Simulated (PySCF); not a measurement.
## Geometry relaxation of C2H5ClGe

System: C2H5ClGe.
Method: PBE0-D3(BJ)/def2-SVP geometry optimisation, gas phase (PySCF 2.14.0).

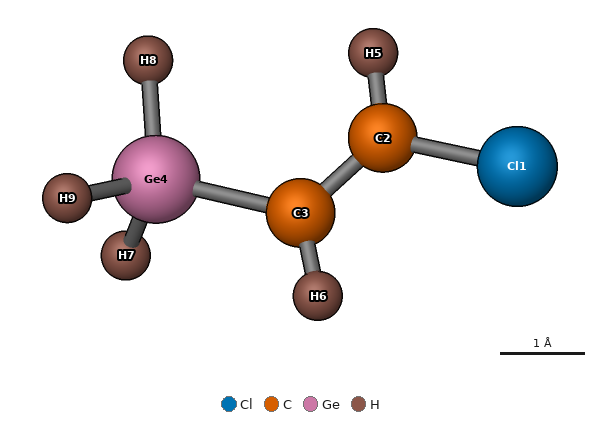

*The starting structure (ball-and-stick view, seen at a tilt; atoms are numbered from 1 in the order of the input). Sticks mark near contacts.*

### Summary

```csv
quantity,value
outcome,converged
total energy,−2615.418386 hartree
dipole moment,0.93 D
point group,Cs
hardware,"1 CPU thread, shared host"
wall time,25 s
peak memory,0.42 GiB
```

### The input
```
{"job": {"xc": "PBE0", "basis": "def2-SVP", "d3": "d3bj", "grid": 1, "shake": 0.01, "kind": "geom"}, "charge": 0, "multiplicity": 1}
Cl     3.149440     0.045790    -0.021660
C      1.438120     0.378430    -0.197690
C      0.481660    -0.447540     0.212380
Ge    -1.356170    -0.057150     0.020600
H      1.232030     1.319370    -0.688650
H      0.781100    -1.369200     0.694690
H     -2.045570    -1.122510    -0.787830
H     -1.568810     1.265010    -0.646660
H     -2.053980    -0.029350     1.381090
```

The first line tells a small driver script what to run in PySCF; the rest is the geometry in Å.

Run as:
```bash
OMP_NUM_THREADS=1 python <driver script> task.json out
```

### Log
```
step   0  E = -2615.41558421  max force = 0.014142
step   1  E = -2615.41823497  max force = 0.005527
step   2  E = -2615.41833961  max force = 0.002154
step   3  E = -2615.41832557  max force = 0.003552
step   4  E = -2615.41838509  max force = 0.000230
step   5  E = -2615.41838552  max force = 0.000203
optimisation converged
```

### Trajectory as extended XYZ (Å, eV, eV/Å), 6 frames, from step=0 to step=5
```
9
Properties=species:S:1:pos:R:3:forces:R:3 step=0 energy=-71169.08306
Cl    3.1494    0.0458   -0.0217   -0.5497   0.1575  -0.0701
C     1.4381    0.3784   -0.1977    0.5876  -0.3609   0.1142
C     0.4817   -0.4475    0.2124    0.7137   0.0363   0.0713
Ge   -1.3562   -0.0571    0.0206   -0.6915  -0.0899   0.4183
H     1.2320    1.3194   -0.6886    0.0887   0.4594  -0.2123
H     0.7811   -1.3692    0.6947    0.0972  -0.4370   0.2029
H    -2.0456   -1.1225   -0.7878   -0.2467  -0.5059  -0.3958
H    -1.5688    1.2650   -0.6467    0.0169   0.7272  -0.3699
H    -2.0540   -0.0294    1.3811   -0.0163   0.0134   0.2414
9
Properties=species:S:1:pos:R:3:forces:R:3 step=1 energy=-71169.15520
Cl    2.5156   -0.3913   -0.0853    0.1309  -0.0545   0.0426
C     0.8126   -0.1301   -0.1500   -0.0041   0.2357  -0.1209
C    -0.0968   -0.9779    0.3238   -0.2842  -0.0916   0.0298
Ge   -2.0030   -0.6035    0.1710    0.0563   0.0168  -0.0529
H     0.5671    0.8238   -0.6324   -0.0284  -0.0849   0.0326
H     0.2355   -1.9102    0.7950    0.0076   0.0254  -0.0190
H    -2.6988   -1.7065   -0.6641    0.0740   0.1045   0.0825
H    -2.1721    0.7678   -0.5282    0.0175  -0.1482   0.0724
H    -2.6521   -0.5611    1.5710    0.0303  -0.0033  -0.0672
9
Properties=species:S:1:pos:R:3:forces:R:3 step=2 energy=-71169.15804
Cl    2.5108   -0.4129   -0.0522    0.0546   0.0560  -0.0387
C     0.8105   -0.1191   -0.1606    0.0170  -0.0864   0.0735
C    -0.1028   -0.9677    0.3110   -0.1108   0.0220  -0.0344
Ge   -2.0030   -0.6052    0.1724    0.0311   0.0131  -0.0172
H     0.5753    0.8318   -0.6486    0.0055  -0.0112   0.0035
H     0.2344   -1.8977    0.7815    0.0165   0.0107   0.0077
H    -2.6916   -1.7058   -0.6543   -0.0064  -0.0083  -0.0016
H    -2.1839    0.7565   -0.5204   -0.0081   0.0044  -0.0022
H    -2.6416   -0.5688    1.5721    0.0005  -0.0003   0.0094
9
Properties=species:S:1:pos:R:3:forces:R:3 step=3 energy=-71169.15766
Cl    2.5235   -0.3819   -0.0624   -0.1080  -0.0453   0.0183
C     0.8126   -0.1299   -0.1540   -0.0409   0.0257   0.0042
C    -0.1077   -0.9758    0.3123    0.1826  -0.0238  -0.0044
Ge   -2.0014   -0.6037    0.1700    0.0050   0.0060   0.0100
H     0.5646    0.8165   -0.6417    0.0068   0.0449  -0.0200
H     0.2256   -1.9057    0.7849    0.0068  -0.0178   0.0205
H    -2.6929   -1.6994   -0.6546   -0.0320  -0.0496  -0.0325
H    -2.1760    0.7554   -0.5215   -0.0104   0.0597  -0.0303
H    -2.6402   -0.5643    1.5679   -0.0100   0.0003   0.0341
9
Properties=species:S:1:pos:R:3:forces:R:3 step=4 energy=-71169.15928
Cl    2.5152   -0.3925   -0.0638    0.0005   0.0008   0.0051
C     0.8091   -0.1247   -0.1537    0.0107   0.0003  -0.0018
C    -0.1035   -0.9760    0.3144   -0.0118   0.0023  -0.0055
Ge   -2.0004   -0.6045    0.1691   -0.0036  -0.0052   0.0038
H     0.5639    0.8245   -0.6399    0.0004  -0.0007  -0.0003
H     0.2333   -1.9051    0.7874    0.0040   0.0051  -0.0035
H    -2.6933   -1.7041   -0.6567   -0.0001   0.0015   0.0028
H    -2.1761    0.7578   -0.5250    0.0015  -0.0051   0.0007
H    -2.6400   -0.5642    1.5689   -0.0016   0.0009  -0.0012
9
Properties=species:S:1:pos:R:3:forces:R:3 step=5 energy=-71169.15929
Cl    2.5164   -0.3949   -0.0570    0.0017   0.0023  -0.0012
C     0.8115   -0.1229   -0.1551   -0.0070   0.0082   0.0037
C    -0.1041   -0.9724    0.3108   -0.0049  -0.0104   0.0004
Ge   -2.0025   -0.6061    0.1693    0.0064   0.0062  -0.0055
H     0.5704    0.8270   -0.6419   -0.0003  -0.0015  -0.0008
H     0.2336   -1.9009    0.7839    0.0004  -0.0026   0.0026
H    -2.6949   -1.7074   -0.6546    0.0026   0.0009   0.0032
H    -2.1827    0.7554   -0.5249   -0.0016  -0.0029  -0.0003
H    -2.6398   -0.5666    1.5703    0.0028  -0.0001  -0.0021
```

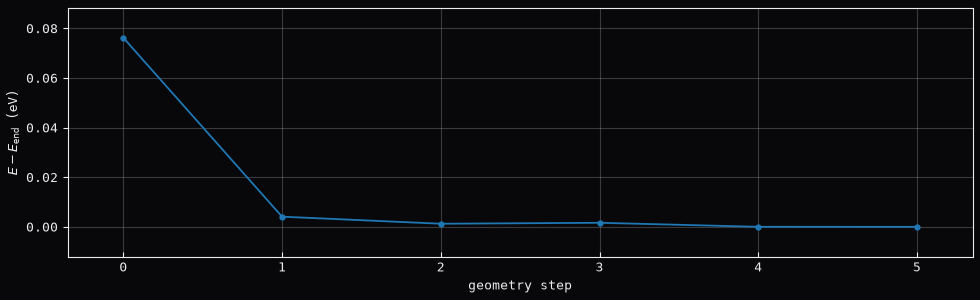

*Progress of the relaxation, step by step (steps are counted from 0).*

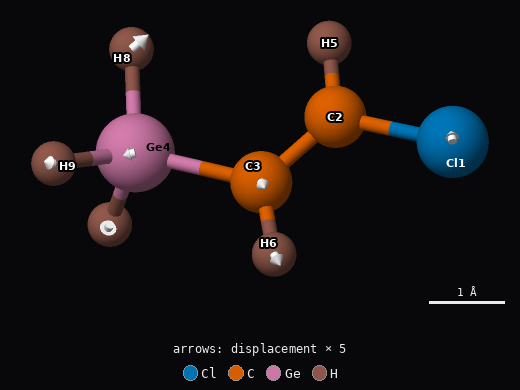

*The starting structure with the displacements as white arrows, magnified 5 times (ball-and-stick view, seen at a tilt). The two geometries are laid on each other by the best rigid fit.*

After 5 geometry steps the energy has fallen by 0.076 eV. Largest force component: 0.73 eV/Å at the start, 0.01 eV/Å at the end. H8 moves most after the best rigid fit: 0.061 Å. Largest moves by element: H 0.061 Å, Cl 0.037 Å, Ge 0.035 Å, C 0.030 Å. Distances before and after: C3–Ge4 1.889 → 1.939 Å, Ge4–H7 1.505 → 1.540 Å, Cl1–C2 1.752 → 1.729 Å, C2–H5 1.081 → 1.094 Å. Among the angles that change: C3–Ge4–H8 111.5° → 108.3°, H7–Ge4–H9 106.4° → 108.6°. (Atoms are counted from 1 in the order of the input.)

Hardware: one thread of Arm Neoverse V1. The machine was shared with other jobs.
